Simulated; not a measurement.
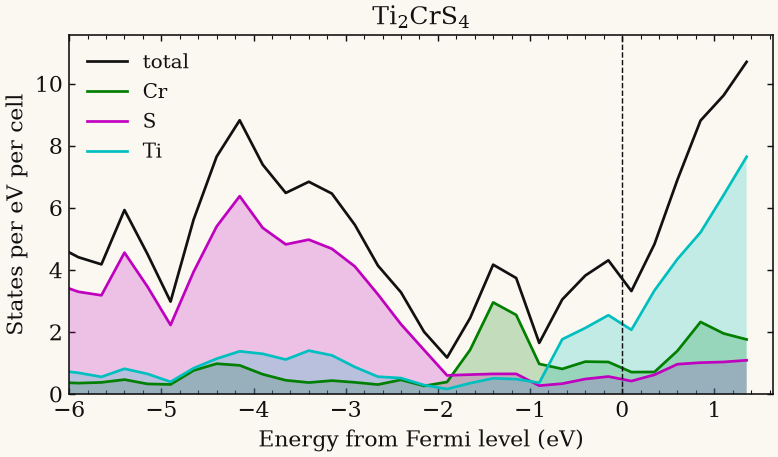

Density of states. Energies are counted from the Fermi level. The partial curves are projected on Löwdin-orthogonalised atomic shells.

System: Ti₂CrS₄, space group C2/m, 7 atoms in the cell, a structure borrowed from another compound; a = 3.49 Å, b = 6.05 Å, c = 6.62 Å, α = 116.21°, β = 74.73°, γ = 90.00°.

Method: DFT with PBE, PAW plane waves, 5×4×3 k mesh, 420 eV cutoff.

Q: Metal or insulator, and how many states lie at the Fermi level?

A: It is a metal. The density of states at the Fermi level is about 3.8 per eV and cell (mean within 0.25 eV), or 0.54 per atom.

Q: Which states dominate at the Fermi level?

A: By projected weight, the states within 0.3 eV of the Fermi level are Ti (65 %), Cr (25 %) and S (15 %).

The run is magnetic, with a net spin moment of 3.1 μB a cell, so time reversal doesn't pair the spinor levels. The structure was built from a prototype or by substitution, so it need not be a known phase. The atoms aren't at rest in this cell (largest force 0.5 eV/Å), so the relaxed material can differ.

Cost: the run behind this (7 atoms in its input) took 45 s on 4 threads (processor not recorded). The program was a development build.
